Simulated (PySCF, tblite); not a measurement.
# C₄H₁₁BO₂Si: geometry, infrared bands and NMR shifts

What infrared bands and NMR shifts should C₄H₁₁BO₂Si (`C=C(CB(O)O)[SiH2]C`) show?

Computed with tblite 0.8.0 and PySCF 2.14.0, with density-fitted response routines of our own, on a single molecule in the gas phase. Atoms count from 0, in the outputs and in this text.

## 1. The molecule as given

19 atoms, charge 0, multiplicity 1; geometry from: force field or distance geometry start.

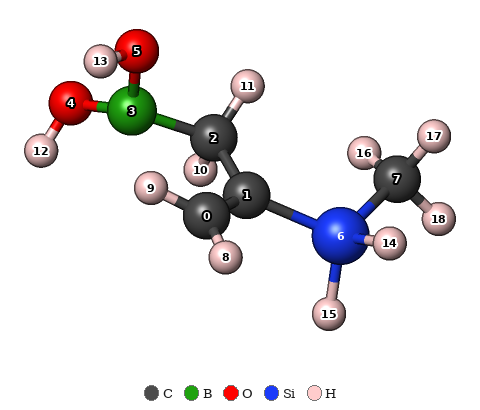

The starting geometry (carbon dark grey, boron green, oxygen red, silicon blue, hydrogen pink), atoms numbered; sticks join atoms by distance.

## 2. Geometry optimisation with GFN2-xTB

Job settings and geometry (Å):

```
{"job": {"kind": "relax", "xc": "GFN2-xTB", "basis": "xTB"}, "charge": 0, "multiplicity": 1}
C     -0.248000    -1.542000     1.001100
C      0.224700    -0.534500     0.259900
C     -0.734400     0.371100    -0.369800
B     -2.237000    -0.078200    -0.020900
O     -3.200100    -0.069700    -1.110200
O     -2.701400     0.408300     1.300600
Si     2.022000    -0.240600     0.018900
C      2.441100     1.462100    -0.580000
H      0.372800    -2.267000     1.515700
H     -1.338000    -1.633900     1.094300
H     -0.635400     0.174000    -1.474200
H     -0.653400     1.425000    -0.100700
H     -3.245000    -0.926700    -1.600600
H     -3.192600    -0.293000     1.793700
H      2.794700    -0.425900     1.272700
H      2.523800    -1.256400    -0.907200
H      1.742500     1.886900    -1.302300
H      2.622400     2.160300     0.273900
H      3.431600     1.389300    -1.072400
```

Run with:

```bash
> OMP_NUM_THREADS=1 python probes_run.py task.json out
```

This one command runs all jobs of the session in turn.

Standard output:

```text
step      E/eV     max force
  0    -686.85954    3.893
  1    -687.40234    2.472
  2    -687.69287    1.431
  3    -687.80126    1.388
  4    -687.95183    1.084
  5    -688.06998    1.655
  6    -688.16168    1.590
  7    -688.29983    0.751
  8    -688.35239    0.683
  9    -688.40608    0.733
 10    -688.45138    0.697
 11    -688.46854    1.491
 12    -688.51499    0.526
 13    -688.53204    0.314
 14    -688.55050    0.224
 15    -688.55566    0.230
 16    -688.56505    0.188
 17    -688.56957    0.228
 18    -688.57622    0.232
 19    -688.58139    0.157
 20    -688.58549    0.135
 21    -688.58845    0.110
 22    -688.59166    0.144
 23    -688.59595    0.165
 24    -688.60087    0.195
 25    -688.60518    0.149
 26    -688.60837    0.120
 27    -688.61083    0.142
 28    -688.61279    0.120
 29    -688.61443    0.107
 30    -688.61582    0.080
 31    -688.61717    0.122
 32    -688.61860    0.122
 33    -688.62009    0.105
 34    -688.62156    0.090
 35    -688.62303    0.102
 36    -688.62448    0.125
 37    -688.62583    0.100
 38    -688.62702    0.072
 39    -688.62815    0.085
 40    -688.62940    0.111
 41    -688.63078    0.115
 42    -688.63196    0.069
 43    -688.63287    0.084
 44    -688.63375    0.077
 45    -688.63481    0.084
 46    -688.63595    0.084
 47    -688.63695    0.076
 48    -688.63786    0.068
 49    -688.63885    0.078
 50    -688.64004    0.089
 51    -688.64137    0.082
 52    -688.64263    0.077
 53    -688.64375    0.066
 54    -688.64475    0.079
 55    -688.64574    0.078
 56    -688.64657    0.070
 57    -688.64753    0.059
 58    -688.64857    0.065
 59    -688.64944    0.063
 60    -688.65008    0.065
 61    -688.65094    0.062
 62    -688.65165    0.050
 63    -688.65229    0.060
 64    -688.65287    0.048
 65    -688.65350    0.055
 66    -688.65427    0.069
 67    -688.65513    0.070
 68    -688.65579    0.072
 69    -688.65623    0.061
 70    -688.65659    0.049
 71    -688.65694    0.041
 72    -688.65725    0.040
 73    -688.65746    0.038
 74    -688.65770    0.036
 75    -688.65803    0.040
 76    -688.65848    0.063
 77    -688.65898    0.060
 78    -688.65945    0.045
 79    -688.65994    0.052
 80    -688.66057    0.056
 81    -688.66145    0.080
 82    -688.66250    0.075
 83    -688.66340    0.058
 84    -688.66406    0.074
 85    -688.66455    0.057
 86    -688.66480    0.151
 87    -688.66578    0.103
 88    -688.66678    0.042
 89    -688.66773    0.049
 90    -688.66840    0.060
 91    -688.66878    0.050
 92    -688.66926    0.048
 93    -688.66977    0.045
 94    -688.67025    0.039
 95    -688.67065    0.040
 96    -688.67102    0.051
 97    -688.67149    0.053
 98    -688.67203    0.059
 99    -688.67253    0.047
100    -688.67286    0.070
101    -688.67312    0.040
102    -688.67331    0.033
103    -688.67351    0.030
104    -688.67372    0.030
105    -688.67390    0.030
106    -688.67405    0.028
107    -688.67421    0.049
108    -688.67440    0.043
109    -688.67468    0.043
110    -688.67525    0.056
111    -688.67569    0.039
112    -688.67614    0.080
113    -688.67659    0.074
114    -688.67709    0.062
115    -688.67787    0.075
116    -688.67858    0.120
117    -688.68004    0.135
118    -688.68051    0.177
119    -688.68163    0.188
120    -688.68293    0.113
121    -688.68413    0.088
122    -688.68527    0.156
123    -688.68695    0.111
124    -688.68849    0.091
125    -688.68970    0.126
126    -688.68851    0.252
127    -688.69142    0.086
128    -688.69195    0.085
129    -688.69245    0.060
130    -688.69247    0.121
131    -688.69323    0.058
132    -688.69363    0.044
133    -688.69441    0.038
134    -688.69463    0.036
135    -688.69490    0.035
136    -688.69536    0.044
137    -688.69569    0.056
138    -688.69615    0.058
139    -688.69658    0.065
140    -688.69693    0.061
141    -688.69737    0.050
142    -688.69775    0.034
143    -688.69801    0.041
144    -688.69822    0.055
145    -688.69848    0.048
146    -688.69877    0.035
147    -688.69915    0.038
148    -688.69959    0.050
149    -688.70001    0.068
150    -688.70029    0.081
151    -688.70078    0.055
152    -688.70128    0.041
153    -688.70183    0.048
154    -688.70256    0.075
155    -688.70366    0.082
156    -688.70465    0.152
157    -688.70685    0.173
158    -688.70882    0.123
159    -688.71284    0.154
160    -688.71325    0.213
161    -688.71567    0.092
162    -688.71665    0.074
163    -688.71767    0.064
164    -688.71849    0.051
165    -688.71898    0.069
166    -688.71957    0.064
167    -688.72028    0.067
168    -688.72093    0.062
169    -688.72172    0.053
170    -688.72249    0.052
171    -688.72308    0.052
172    -688.72348    0.046
173    -688.72380    0.034
174    -688.72413    0.037
175    -688.72450    0.048
176    -688.72491    0.053
177    -688.72520    0.087
178    -688.72557    0.050
179    -688.72588    0.045
180    -688.72625    0.042
181    -688.72651    0.046
182    -688.72701    0.049
183    -688.72768    0.054
184    -688.72852    0.079
185    -688.72937    0.073
186    -688.72980    0.138
187    -688.73044    0.083
188    -688.73089    0.044
189    -688.73147    0.071
190    -688.73185    0.042
191    -688.73211    0.045
192    -688.73234    0.040
193    -688.73258    0.038
194    -688.73305    0.047
195    -688.73384    0.062
196    -688.73456    0.058
197    -688.73505    0.105
198    -688.73458    0.159
199    -688.73605    0.078
200    -688.73656    0.069
201    -688.73714    0.051
202    -688.73825    0.067
203    -688.73851    0.086
204    -688.73928    0.070
205    -688.73997    0.136
206    -688.74113    0.096
207    -688.74284    0.106
208    -688.74467    0.087
209    -688.74311    0.362
210    -688.74736    0.111
211    -688.74860    0.162
212    -688.75183    0.114
213    -688.75273    0.242
214    -688.75539    0.101
215    -688.75696    0.143
216    -688.75920    0.159
217    -688.76170    0.177
218    -688.76588    0.098
219    -688.76942    0.118
220    -688.76702    0.473
221    -688.77279    0.274
222    -688.77446    0.216
223    -688.77715    0.103
224    -688.78061    0.196
225    -688.78258    0.394
226    -688.78727    0.270
227    -688.78966    0.148
228    -688.79170    0.149
229    -688.79378    0.151
230    -688.79625    0.122
231    -688.79827    0.096
232    -688.80008    0.147
233    -688.80159    0.134
234    -688.80300    0.078
235    -688.80377    0.079
236    -688.80430    0.071
237    -688.80485    0.076
238    -688.80522    0.048
239    -688.80562    0.032
240    -688.80582    0.032
241    -688.80594    0.029
242    -688.80605    0.033
243    -688.80616    0.027
244    -688.80628    0.028
245    -688.80641    0.021
246    -688.80652    0.025
247    -688.80659    0.018
248    -688.80665    0.020
249    -688.80670    0.016
250    -688.80676    0.017
251    -688.80684    0.018
252    -688.80694    0.026
253    -688.80706    0.032
254    -688.80720    0.036
255    -688.80733    0.037
256    -688.80748    0.029
257    -688.80768    0.031
258    -688.80790    0.033
259    -688.80813    0.031
260    -688.80833    0.047
261    -688.80858    0.046
262    -688.80888    0.046
263    -688.80925    0.040
264    -688.80952    0.029
265    -688.80970    0.037
266    -688.80981    0.024
267    -688.80991    0.023
268    -688.81001    0.023
269    -688.81010    0.023
270    -688.81019    0.021
271    -688.81030    0.025
272    -688.81047    0.029
273    -688.81068    0.035
274    -688.81088    0.033
275    -688.81107    0.035
276    -688.81123    0.035
277    -688.81137    0.040
278    -688.81149    0.027
279    -688.81163    0.020
280    -688.81179    0.034
281    -688.81198    0.041
282    -688.81220    0.037
283    -688.81237    0.048
284    -688.81251    0.047
285    -688.81267    0.043
286    -688.81293    0.037
287    -688.81317    0.043
288    -688.81336    0.037
289    -688.81358    0.034
290    -688.81376    0.036
291    -688.81388    0.036
292    -688.81399    0.028
293    -688.81406    0.027
294    -688.81411    0.020
295    -688.81415    0.018
296    -688.81420    0.013
297    -688.81422    0.010
```

Wall time 3.9 s (1 thread of Arm Neoverse N1, shared host); peak memory 0.18 GiB.

Step by step: (not every step is listed)

| step | energy from step 0 (eV) | largest force (eV/Å) |
| --- | --- | --- |
| 0 | 0.0000 | 3.8927 |
| 1 | -0.5428 | 2.4722 |
| 2 | -0.8333 | 1.4307 |
| 3 | -0.9417 | 1.3876 |
| 4 | -1.0923 | 1.0843 |
| 5 | -1.2104 | 1.6547 |
| 6 | -1.3021 | 1.5905 |
| 7 | -1.4403 | 0.7505 |
| 8 | -1.4928 | 0.6833 |
| 36 | -1.7649 | 0.1252 |
| 64 | -1.7933 | 0.0484 |
| 92 | -1.8097 | 0.0477 |
| 120 | -1.8234 | 0.1125 |
| 148 | -1.8400 | 0.0505 |
| 176 | -1.8654 | 0.0529 |
| 204 | -1.8797 | 0.0700 |
| 232 | -1.9405 | 0.1469 |
| 260 | -1.9488 | 0.0472 |
| 288 | -1.9538 | 0.0372 |
| 292 | -1.9544 | 0.0285 |
| 293 | -1.9545 | 0.0269 |
| 294 | -1.9546 | 0.0203 |
| 295 | -1.9546 | 0.0179 |
| 296 | -1.9547 | 0.0134 |
| 297 | -1.9547 | 0.0105 |

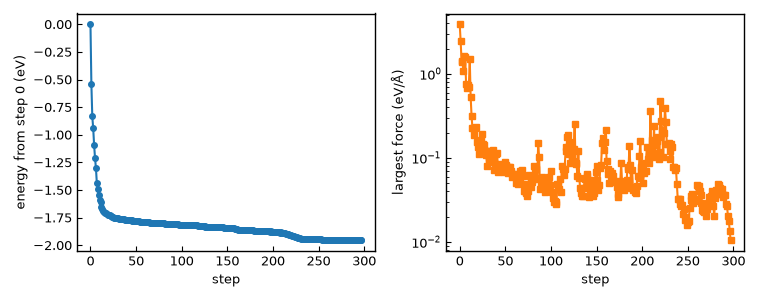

Energy and force, step by step.

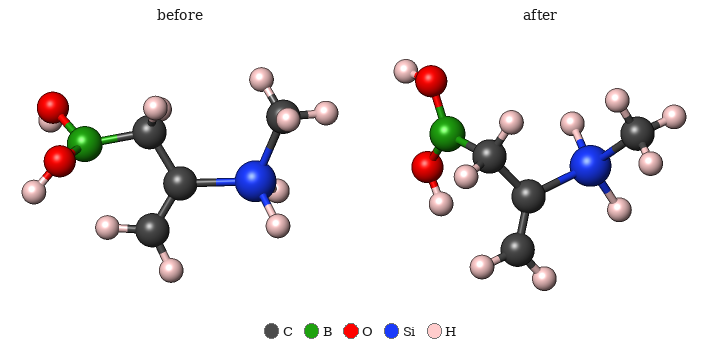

Before and after, at one scale.

Close pairs (by a distance rule), those that changed most:

| bond | before (Å) | after (Å) | change (Å) |
| --- | --- | --- | --- |
| B3–O5 | 1.483 | 1.347 | -0.136 |
| B3–O4 | 1.454 | 1.360 | -0.094 |
| C1–Si6 | 1.837 | 1.890 | +0.053 |
| Si6–C7 | 1.853 | 1.901 | +0.048 |
| C1–C2 | 1.462 | 1.501 | +0.039 |
| C2–H10 | 1.126 | 1.089 | -0.038 |
| C7–H17 | 1.118 | 1.087 | -0.031 |
| O4–H12 | 0.988 | 0.959 | -0.030 |

The next job starts from the end point, and lists it.

(Part 1 of 2 ends here.)
